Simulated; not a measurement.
# Ca3Sn2N: a trial structure relaxed, part 3 of 3

Where does this trial cell of Ca3Sn2N go when cell and atoms are let free?

DFT PBE, scalar-relativistic, plane waves, PAW. Earlier steps stand in the parts before.

### 4 Relaxation on the finer mesh

The end of the coarse run is made exact in the group found at a tolerance of 0.06 Å and reduced to its primitive cell.

input.yaml reads:

```yaml
crystal:
  lattice:
    - [6.4915639294, 0.0, 0.0]
    - [-3.2457819647, 5.6218592732, 0.0]
    - [0.0, 0.0, 7.7944918401]
  atoms:
    - { symbol: Ca, position: [0.5, 0.0, 0.5] }
    - { symbol: Ca, position: [0.0, 0.5, 0.5] }
    - { symbol: Ca, position: [0.5, 0.5, 0.5] }
    - { symbol: Sn, position: [0.0, 0.0, 0.7638722244] }
    - { symbol: Sn, position: [0.0, 0.0, 0.2361277756] }
    - { symbol: "N", position: [0.0, 0.0, 0.5] }
basis:
  ecutwfc: 420
kpoints:
  mp_grid: { grid: [6, 6, 6] }
hamiltonian:
  xc: pbe
scf:
  occupations: { method: gaussian, width: 0.1 }
output:
  forces: true
  stress: true
  eigenvalues: true
  write_density: true
  write_potential: true
  elf: true
  volumetric_format: npy
relax:
  adjacent_minimum: "off"
  f_tol: 0.01
  max_steps: 80
  cell: { stress_tol: 0.05 }
```

Command:

```console
dft run input.yaml --threads 1 --pin off --max-ram 2560MiB --backend cpu --events-out ev --progress --plain --runs-dir out
```

The program printed:

```text
Warning: RAYON_NUM_THREADS=1 ignored (pool sized by the plan → 1); use --threads N
Engine: dft, aarch64-unknown-linux-gnu
Pseudopotentials: kind: paw
Pseudopotential: Ca, paw, valence charge 10, recommended cutoff 420 eV (normal), Ca.paw
Pseudopotential: Sn, paw, valence charge 14, recommended cutoff 420 eV (normal), Sn.paw
Pseudopotential: N, paw, valence charge 5, recommended cutoff 420 eV (normal), N.paw
Functional definition: PBE
  parameter kappa = 0.804
  parameter beta = 0.06672455060314922
  exchange = pbe_x(kappa = kappa, mu = beta*pi^2/3)
  correlation = pbe_c(beta = beta)
Crystal: 6 atoms, lattice volume = 284.457 Å³
Basis set: ecut = 420 eV, 5523 PW (Γ), exchange–correlation on 90×90×108 points (8 copies of the dense FFT grid, shifted against one another)
Bands: 38, of which v1, the nominal top of the filled ones, is band 32 counted from 1 (31 counted from 0)
Symmetry: 24 space group operations
Space group: P6/mmm (ITA 191), of the structure as read, at distance tolerance 6.6e-5 Å
k-points: 28 of 216
Non-local potential: Ca, projectors of the file, l = 0: 3, l = 1: 2, l = 2: 2
Non-local potential: Sn, projectors of the file, l = 0: 2, l = 1: 2, l = 2: 2, l = 3: 2
Non-local potential: N, projectors of the file, l = 0: 2, l = 1: 2, l = 2: 1
PAW form: soft (Blöchl's): semilocal exchange-correlation on the pseudo side does not see the compensation charge
PAW one-centre angular grid: Ca, 110 points (default); XC on 64 Gauss nodes
PAW one-centre angular grid: Sn, 590 points (default); XC on 64 Gauss nodes
PAW one-centre angular grid: N, 110 points (default); XC on 64 Gauss nodes
Initial density: superposition of atomic densities (neutral atoms: chi_scale 0, normalization atom), corrected by the library's trained network
Initial wavefunctions: pseudopotential atomic-orbital guess
Functional: x = pbe(κ = 0.804, μ = 0.2195149727645171), c = pbe(β = 0.06672455060314922)
SCF iter   1: F=—  HF=-17879.653794 eV  |F-HF|=—  |Δ(HF+E_count)|=         —  Δρ=6.28e-3  dr2=5.29e-1  ethr=1.77e-3  ⟨swp⟩=12.1  Hψ=5656  notcnv=0
preconditioner: auto → LDOS  [metal: Δε(μ)=0.068 eV  Ē_g=3.997 eV  σ=0.100 eV  W_gap=0.36  n_scr=52 (ndim 8)  ℏωp=9.1 eV  f_vac=0.226  D(μ)=1.37/eV (n_scr^D=2)  β→1.0]
SCF iter   2: F=—  HF=-17879.795191 eV  |F-HF|=—  |Δ(HF+E_count)|=   1.41e-1  Δρ=1.11e-2  dr2=1.40e0  ethr=8.40e-4  ⟨swp⟩=3.8  Hψ=1957  notcnv=0  defer=52  recentre
SCF iter   3: F=—  HF=-17879.563830 eV  |F-HF|=—  |Δ(HF+E_count)|=   2.31e-1  Δρ=2.01e-3  dr2=3.60e-2  ethr=8.40e-4  ⟨swp⟩=3.3  Hψ=1715  notcnv=0  defer=47
SCF iter   4: F=—  HF=-17879.560394 eV  |F-HF|=—  |Δ(HF+E_count)|=   3.44e-3  Δρ=4.99e-4  dr2=1.21e-3  ethr=5.72e-5  ⟨swp⟩=2.1  Hψ=1338  notcnv=0  defer=39
SCF iter   5: F=—  HF=-17879.560444 eV  |F-HF|=—  |Δ(HF+E_count)|=   4.96e-5  Δρ=2.11e-4  dr2=1.31e-4  ethr=1.92e-6  ⟨swp⟩=2.1  Hψ=1295  notcnv=0  defer=39
SCF iter   6: F=—  HF=-17879.560498 eV  |F-HF|=—  |Δ(HF+E_count)|=   5.43e-5  Δρ=6.62e-5  dr2=2.01e-5  ethr=2.08e-7  ⟨swp⟩=2.0  Hψ=1292  notcnv=0  defer=39
SCF iter   7: F=—  HF=-17879.560559 eV  |F-HF|=—  |Δ(HF+E_count)|=   6.16e-5  Δρ=2.02e-5  dr2=2.27e-6  ethr=3.20e-8  ⟨swp⟩=2.0  Hψ=1285  notcnv=0  defer=39
SCF iter   8: F=—  HF=-17879.560560 eV  |F-HF|=—  |Δ(HF+E_count)|=   3.55e-7  Δρ=5.12e-6  dr2=1.08e-7  ethr=3.60e-9  ⟨swp⟩=2.0  Hψ=1236  notcnv=0  defer=39
SCF iter   9: F=-17879.560560 eV  HF=-17879.560560 eV  |F-HF|=9.06e-10  |Δ(HF+E_count)|=   1.56e-9  Δρ=1.32e-6  dr2=7.02e-9  ethr=1.59e-10  ⟨swp⟩=18.0  Hψ=8517  notcnv=0
SCF 1 converged in 9 iterations: F = -17879.560560 eV  dr2 = 7.02e-9
relax step   1: F+E_penalty+E_count = -17879.56055984 eV  Δ(F+E_penalty+E_count) = +0.000e0 eV  max|allowed force component| = 1.968e-2 eV/Å  Δτ_max = 0.0000 Å  P = -0.096 GPa  Ω = 284.457 Å³  (9 SCF iters, dr2 threshold 1.00e-7 eV, accepted)
Crystal: 6 atoms, lattice volume = 283.018 Å³
Basis set: ecut = 420 eV, 5499 PW (Γ), exchange–correlation on 90×90×108 points (8 copies of the dense FFT grid, shifted against one another)
Initial density: handed on by an earlier stage of this run
Initial wavefunctions: those handed on with the density
iter 1 solved again at ethr=1.49e-6 eV; its pass at ethr=3.10e-3 eV (dr2=9.38e-4 eV) is discarded
SCF iter   1: F=—  HF=-17879.561677 eV  |F-HF|=—  |Δ(HF+E_count)|=         —  Δρ=2.73e-4  dr2=1.19e-3  ethr=1.49e-6  ⟨swp⟩=2.9  Hψ=5530  notcnv=0
preconditioner: auto → LDOS  [metal: Δε(μ)=0.033 eV  Ē_g=3.893 eV  σ=0.100 eV  W_gap=0.18  n_scr=52 (ndim 8)  ℏωp=9.1 eV  f_vac=0.230  D(μ)=2.99/eV (n_scr^D=20)  β→1.0]
SCF iter   2: F=—  HF=-17879.561515 eV  |F-HF|=—  |Δ(HF+E_count)|=   1.61e-4  Δρ=1.71e-4  dr2=2.65e-4  ethr=1.49e-6  ⟨swp⟩=3.6  Hψ=1842  notcnv=0
SCF iter   3: F=—  HF=-17879.561459 eV  |F-HF|=—  |Δ(HF+E_count)|=   5.65e-5  Δρ=5.02e-5  dr2=1.50e-5  ethr=4.21e-7  ⟨swp⟩=2.1  Hψ=1617  notcnv=0
SCF iter   4: F=—  HF=-17879.561515 eV  |F-HF|=—  |Δ(HF+E_count)|=   5.65e-5  Δρ=1.21e-5  dr2=5.88e-7  ethr=2.38e-8  ⟨swp⟩=2.0  Hψ=1603  notcnv=0
SCF iter   5: F=—  HF=-17879.561516 eV  |F-HF|=—  |Δ(HF+E_count)|=   1.51e-7  Δρ=7.23e-6  dr2=2.08e-7  ethr=9.33e-10  ⟨swp⟩=2.0  Hψ=1323  notcnv=0
SCF iter   6: F=-17879.561516 eV  HF=-17879.561516 eV  |F-HF|=5.79e-9  |Δ(HF+E_count)|=   8.94e-9  Δρ=2.05e-6  dr2=1.74e-8  ethr=4.03e-11  ⟨swp⟩=10.2  Hψ=7820  notcnv=0
SCF 2 converged in 6 iterations: F = -17879.561516 eV  dr2 = 1.74e-8
relax step   2: F+E_penalty+E_count = -17879.56151558 eV  Δ(F+E_penalty+E_count) = -9.557e-4 eV  max|allowed force component| = 3.652e-4 eV/Å  Δτ_max = 0.0025 Å  P = -0.041 GPa  Ω = 283.018 Å³  energy of the carried Pulay correction = +3.888e-4 eV  (6 SCF iters, dr2 threshold 2.54e-8 eV, accepted)
Crystal: 6 atoms, lattice volume = 281.578 Å³
Basis set: ecut = 420 eV, 5461 PW (Γ), exchange–correlation on 90×90×108 points (8 copies of the dense FFT grid, shifted against one another)
iter 1 solved again at ethr=1.68e-6 eV; its pass at ethr=3.10e-3 eV (dr2=1.06e-3 eV) is discarded
SCF iter   1: F=—  HF=-17879.562279 eV  |F-HF|=—  |Δ(HF+E_count)|=         —  Δρ=2.98e-4  dr2=1.35e-3  ethr=1.68e-6  ⟨swp⟩=3.0  Hψ=5448  notcnv=0
preconditioner: auto → LDOS  [metal: Δε(μ)=0.039 eV  Ē_g=3.897 eV  σ=0.100 eV  W_gap=0.22  n_scr=52 (ndim 8)  ℏωp=9.1 eV  f_vac=0.229  D(μ)=2.87/eV (n_scr^D=8)  β→1.0]
SCF iter   2: F=—  HF=-17879.562107 eV  |F-HF|=—  |Δ(HF+E_count)|=   1.72e-4  Δρ=2.12e-4  dr2=3.81e-4  ethr=1.68e-6  ⟨swp⟩=3.1  Hψ=1778  notcnv=0
SCF iter   3: F=—  HF=-17879.562028 eV  |F-HF|=—  |Δ(HF+E_count)|=   7.89e-5  Δρ=5.22e-5  dr2=1.34e-5  ethr=6.04e-7  ⟨swp⟩=2.1  Hψ=1615  notcnv=0
SCF iter   4: F=—  HF=-17879.562105 eV  |F-HF|=—  |Δ(HF+E_count)|=   7.66e-5  Δρ=1.00e-5  dr2=3.88e-7  ethr=2.13e-8  ⟨swp⟩=2.0  Hψ=1603  notcnv=0
SCF iter   5: F=—  HF=-17879.562092 eV  |F-HF|=—  |Δ(HF+E_count)|=   1.33e-5  Δρ=5.31e-6  dr2=1.22e-7  ethr=6.15e-10  ⟨swp⟩=2.0  Hψ=1627  notcnv=0
SCF iter   6: F=—  HF=-17879.562092 eV  |F-HF|=—  |Δ(HF+E_count)|=   1.26e-8  Δρ=2.89e-6  dr2=3.45e-8  ethr=1.93e-10  ⟨swp⟩=2.0  Hψ=1324  notcnv=0
SCF iter   7: F=-17879.562092 eV  HF=-17879.562092 eV  |F-HF|=2.69e-10  |Δ(HF+E_count)|=   2.51e-9  Δρ=5.65e-7  dr2=1.22e-9  ethr=1.00e-11  ⟨swp⟩=8.9  Hψ=6722  notcnv=0
SCF 3 converged in 7 iterations: F = -17879.562092 eV  dr2 = 1.22e-9
relax step   3: F+E_penalty+E_count = -17879.56209162 eV  Δ(F+E_penalty+E_count) = -5.760e-4 eV  max|allowed force component| = 4.010e-3 eV/Å  Δτ_max = 0.0034 Å  P = +0.003 GPa  Ω = 281.578 Å³  energy of the carried Pulay correction = +7.796e-4 eV  (7 SCF iters, dr2 threshold 6.32e-9 eV, accepted)
Initial wavefunctions: pseudopotential atomic-orbital guess (no wavefunctions were taken with the density)
iter 1 solved again at ethr=3.87e-6 eV; its pass at ethr=3.10e-3 eV (dr2=2.44e-3 eV) is discarded
SCF iter   1: F=—  HF=-17879.561291 eV  |F-HF|=—  |Δ(HF+E_count)|=         —  Δρ=1.67e-5  dr2=1.92e-7  ethr=3.87e-6  ⟨swp⟩=3.7  Hψ=8302  notcnv=0
eigensolver tolerance schedule: the retry pair's looser diagonalisation over-reported the residual by 12686.33 of it (diagonalisation noise at an unbounded share of the residual, at the tolerance the schedule requests for it); recorded, not acted on — ethr = c·dr2/N_el stays at c = 1.0e-1
preconditioner: auto → LDOS  [metal: Δε(μ)=0.045 eV  Ē_g=3.905 eV  σ=0.100 eV  W_gap=0.24  n_scr=52 (ndim 8)  ℏωp=9.1 eV  f_vac=0.230  D(μ)=2.73/eV (n_scr^D=8)  β→1.0]
SCF iter   2: F=—  HF=-17879.561358 eV  |F-HF|=—  |Δ(HF+E_count)|=   6.71e-5  Δρ=9.42e-6  dr2=2.99e-7  ethr=3.05e-10  ⟨swp⟩=4.0  Hψ=2947  notcnv=0
SCF iter   3: F=—  HF=-17879.561358 eV  |F-HF|=—  |Δ(HF+E_count)|=   4.40e-8  Δρ=3.79e-6  dr2=6.77e-8  ethr=3.05e-10  ⟨swp⟩=2.4  Hψ=1327  notcnv=0
SCF iter   4: F=—  HF=-17879.561358 eV  |F-HF|=—  |Δ(HF+E_count)|=   8.96e-9  Δρ=9.49e-7  dr2=3.29e-9  ethr=1.07e-10  ⟨swp⟩=2.0  Hψ=1282  notcnv=0
SCF iter   5: F=—  HF=-17879.561358 eV  |F-HF|=—  |Δ(HF+E_count)|=  4.73e-11  Δρ=3.75e-7  dr2=4.42e-10  ethr=5.23e-12  ⟨swp⟩=2.0  Hψ=1602  notcnv=0
SCF iter   6: F=—  HF=-17879.561358 eV  |F-HF|=—  |Δ(HF+E_count)|=  9.82e-11  Δρ=1.05e-7  dr2=7.97e-11  ethr=1.00e-12  ⟨swp⟩=2.0  Hψ=1604  notcnv=0
SCF iter   7: F=-17879.561358 eV  HF=-17879.561358 eV  |F-HF|=7.28e-12  |Δ(HF+E_count)|=    0.00e0  Δρ=2.38e-8  dr2=1.58e-12  ethr=1.00e-12  ⟨swp⟩=7.4  Hψ=5069  notcnv=0
SCF 4 converged in 7 iterations: F = -17879.561358 eV  dr2 = 1.58e-12
relax step   4: F+E_penalty+E_count = -17879.56135809 eV  Δ(F+E_penalty+E_count) = +7.335e-4 eV  max|allowed force component| = 3.953e-3 eV/Å  Δτ_max = 0.0000 Å  P = -0.000 GPa  Ω = 281.578 Å³  stress off target by 9.52e-3 GPa  SCF on the basis re-selected at this cell (its energy is not comparable with the rows above)  (7 SCF iters)
basis re-selected at this cell: Δ(F+E_penalty+E_count) = +7.335e-4 eV, ΔP = -0.003 GPa vs the last step (what re-selecting the basis moved, of the pressure what is left beyond the Pulay correction that the steps carried, after the strain that the cell walked since its last selection, with what the two solves' SCF thresholds leave and, on support functions, any second-order correction that the steps lacked; it is no measure of the basis error at this ecutwfc). This SCF's stress stands 9.52e-3 GPa from its target on what of the cell is left free (relax.cell.stress_tol is 5.00e-2 GPa) and its largest allowed force component is 3.95e-3 eV/Å (relax.f_tol is 1.00e-2 eV/Å): within both
SCF converged after 7 iterations
Free energy (F): -17879.561358 eV
Harris-Foulkes:  -17879.561358 eV  (|F-HF|=7.28e-12)
Internal energy: -17879.547693 eV  (E = F + TS)
E sigma→0 (E₀):  -17879.554525 eV
Entropy (-TS):   -0.013666 eV (-2.278 meV/atom)
Fermi energy:    3.046251 eV
--- Per-component energies (eV) ---
  E_band       = -972.209747
  E_kinetic    = 1327.127043
  E_local      = -7425.245958  (includes V_loc(G=0)·N_el)
  E_nonlocal   = 173.223657
  E_hartree    = 3323.629781
  E_xc         = -1230.375571
  E_vxc        = -772.985771  (∫ρ·V_xc dr)
  E_paw        = -10973.600094  (= ΣΔE_a)
  E_vpaw       = -921.588389  (= ΣTr[D̂ρ^β])
  E_aug_tail   = 0.000068  (compensation charges beyond the density's cutoff)
  E_ewald      = -3074.306618
  E_smearing   = -0.013666  (= −TS)
  E_closure    = 0.000000  (closes the sum)
  Σ components = -17879.561358   (vs F -17879.561358, Δ=0.00e0)
--- Forces (eV/Å), atoms counted from 1 ---
  atom   1  Ca    -0.00000000     0.00000000     0.00000000
  atom   2  Ca    -0.00000000     0.00000000     0.00000000
  atom   3  Ca    -0.00000000    -0.00000000     0.00000000
  atom   4  Sn     0.00000000     0.00000000     0.00395325
  atom   5  Sn    -0.00000000     0.00000000    -0.00395325
  atom   6  N     -0.00000000    -0.00000000     0.00000000
  max |Σ_I F_I| component: 3.61e-20 eV/Å
--- Stress (GPa, compression-positive) ---
       -0.004961      -0.000000      -0.000000
       -0.000000      -0.004961      -0.000000
       -0.000000      -0.000000       0.009519
  P = ⅓ Tr σ = -0.0001 GPa (-0.001 kbar)
--- Band table (eV; the first three rows and the last of 28) ---
  k-point 0: bands = ["-39.1446", "-39.0730", "-39.0730", "-20.4907", "-20.2512", "-20.2512", "-20.1259", "-20.0508", "-20.0508", "-19.9616", "-19.9059", "-19.9059", "-18.0327", "-17.8947", "-17.8467", "-17.8467", "-17.8453", "-17.8453", "-17.8226", "-17.8226", "-17.8043", "-17.8043", "-11.1126", "-4.3212", "-2.5341", "-0.1980", "-0.1980", "0.9068", "1.5486", "2.8911", "2.8911", "3.4356", "3.4356", "3.5547", "3.7511", "4.2757", "4.2757", "4.6156"]
  k-point 1: bands = ["-39.1446", "-39.0730", "-39.0730", "-20.4907", "-20.2512", "-20.2512", "-20.1259", "-20.0508", "-20.0508", "-19.9616", "-19.9059", "-19.9059", "-18.0266", "-17.9010", "-17.8466", "-17.8466", "-17.8454", "-17.8454", "-17.8214", "-17.8214", "-17.8055", "-17.8055", "-11.1124", "-4.3849", "-2.3407", "-0.1905", "-0.1905", "0.8275", "1.2934", "2.8078", "2.8078", "3.4383", "3.4383", "3.5491", "3.8670", "4.4198", "4.4198", "4.6367"]
  k-point 2: bands = ["-39.1446", "-39.0730", "-39.0730", "-20.4907", "-20.2512", "-20.2512", "-20.1259", "-20.0508", "-20.0508", "-19.9616", "-19.9059", "-19.9059", "-18.0121", "-17.9160", "-17.8464", "-17.8464", "-17.8456", "-17.8456", "-17.8181", "-17.8181", "-17.8089", "-17.8089", "-11.1121", "-4.4919", "-1.8953", "-0.1753", "-0.1753", "0.3613", "1.1012", "2.6685", "2.6685", "3.4438", "3.4438", "3.5382", "4.0501", "4.5169", "4.7101", "4.7101"]
  k-point 27: bands = ["-39.1090", "-39.1090", "-39.0731", "-20.2662", "-20.2662", "-20.1812", "-20.0885", "-20.0885", "-20.0509", "-20.0452", "-20.0452", "-19.9824", "-18.0021", "-17.9256", "-17.8463", "-17.8463", "-17.8455", "-17.8455", "-17.8142", "-17.8142", "-17.8133", "-17.8133", "-11.0808", "-4.5377", "-1.4034", "-0.6192", "-0.6192", "0.0549", "2.3788", "2.3788", "2.4470", "2.4470", "4.2498", "4.2498", "4.3824", "4.3842", "4.3842", "4.8288"]
--- Relaxed structure (3 steps of the walk, 3 accepted, 1 SCFs on fresh bases) ---
  F+E_penalty+E_count = -17879.56135809 eV   max|allowed force component| = 3.953e-3 eV/Å   (the final SCF, on the basis selected at the relaxed cell)
  cell:  # Å, volume = 281.5779 Å³
    - [6.46903831660092, 0.0, 0.0]
    - [-3.23451915830046, 5.602351520231317, 0.0]
    - [0.0, 0.0, 7.769418353638125]
  atoms:
    - { symbol: Ca, position: [0.5, -7.434436307455805e-39, 0.5000000000000001] }
    - { symbol: Ca, position: [0.0, 0.5, 0.5000000000000001] }
    - { symbol: Ca, position: [0.5, 0.5, 0.5000000000000001] }
    - { symbol: Sn, position: [-7.293013323327457e-38, -7.434436307455805e-39, 0.7646259502033392] }
    - { symbol: Sn, position: [-7.293013323327457e-38, -7.434436307455805e-39, 0.23537404979666096] }
    - { symbol: N, position: [1.9964564899516101e-38, 8.177879938201391e-38, 0.5000000000000001] }
```

Run time: 75 s. Hardware: 1 thread of Arm Neoverse V1, shared host; peak memory 0.6 GiB.

Step by step:

| step | energy from step 1 (eV/cell) | largest force component (eV/Å) | pressure (GPa) | volume (Å³) |
| --- | --- | --- | --- | --- |
| 1 | 0.0000 | 0.0197 | -0.10 | 284.46 |
| 2 | -0.0010 | 0.0004 | -0.04 | 283.02 |
| 3 | -0.0015 | 0.0040 | 0.00 | 281.58 |
| 4 | -0.0008 | 0.0040 | 0.00 | 281.58 |

Step 1 is the start. Step 4 repeats the geometry before it on a plane-wave basis chosen anew for that cell, so its energy need not be comparable with the rows above.

|  | before | after | change |
| --- | --- | --- | --- |
| a (Å) | 6.492 | 6.469 | -0.3 % |
| b (Å) | 6.492 | 6.469 | -0.3 % |
| c (Å) | 7.794 | 7.769 | -0.3 % |
| volume (Å³/atom) | 47.41 | 46.93 | -1.0 % |
| shortest distance (Å) | 2.057 | 2.056 | 0.0 % |
| space group (0.01 Å) | P6/mmm | P6/mmm | same |

The run keeps the 24 symmetry operations of the start, so it could not have lowered the symmetry.

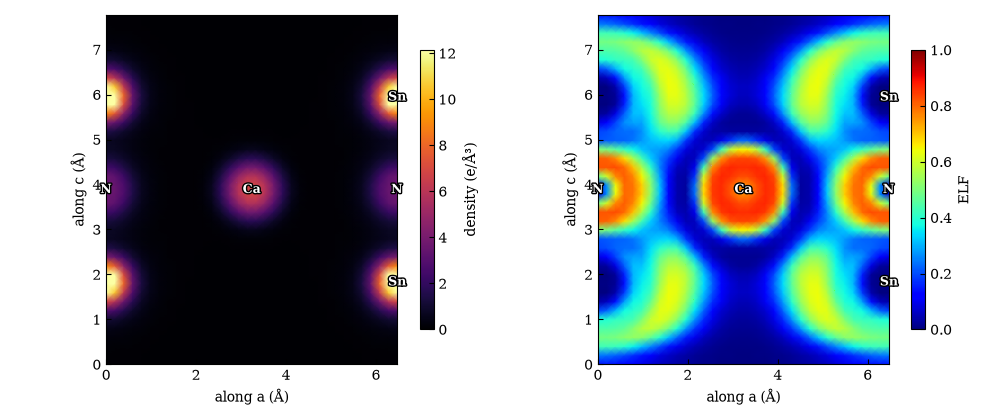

Density (left) and ELF (right) in a lattice plane of the grid's cell (edges 6.47 and 7.77 Å, at 0.000 of the third edge), which holds Ca and Sn and N. Only atoms in the plane are labelled; the density scale stops at 12.14 e/Å³. Both are smooth fields of the valence electrons: close to the nuclei they are not physical.

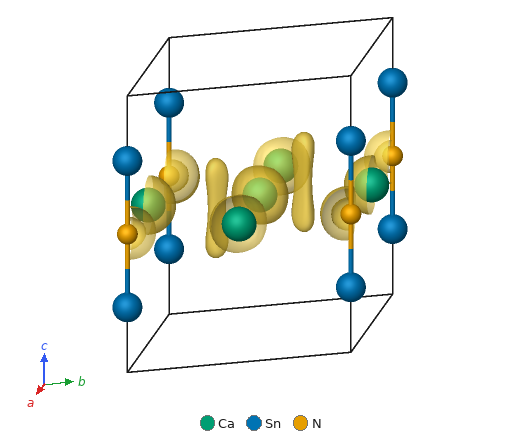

Surface of ELF = 0.77, drawn in one cell.

Maxima of ELF outside the ion cores: 0.86 between the atoms, 1.9 Å from Ca; 0.83 in the shell around N, 0.6 Å from N; 0.64 beside Sn, off the lines to its neighbours, 1.6 Å from Sn.

### 5 What came out

The summary covers parts 1 to 3. Changes of volume or cell count from the first structure of part 1.

| quantity | value |
| --- | --- |
| symmetry at the end (tolerance 0.05 Å) | space group P6/mmm (No. 191) |
| conventional cell | a = 6.469 Å, b = 6.469 Å, c = 7.769 Å, α = 90.00°, β = 90.00°, γ = 120.00° |
| volume | 46.93 Å³/atom |
| energy over the elements (uncorrected; H, N, O, F and Cl as molecules), grey Sn | +0.58 eV/atom |
| gap on the mesh | none (metal) |

What this shows: The space group P6/mmm (No. 191) is kept, and the volume per atom grows by 84.0 % from the first guess. The formation energy is positive, so the separate elements lie lower. No finished test with a distortion of lower symmetry is shown, so the end may be a saddle point. The final runs have no spin polarisation, so a magnetic state may lie lower. Where forces pass 15 eV/Å atoms stand far too close, the PAW spheres overlap strongly and those numbers are rough.
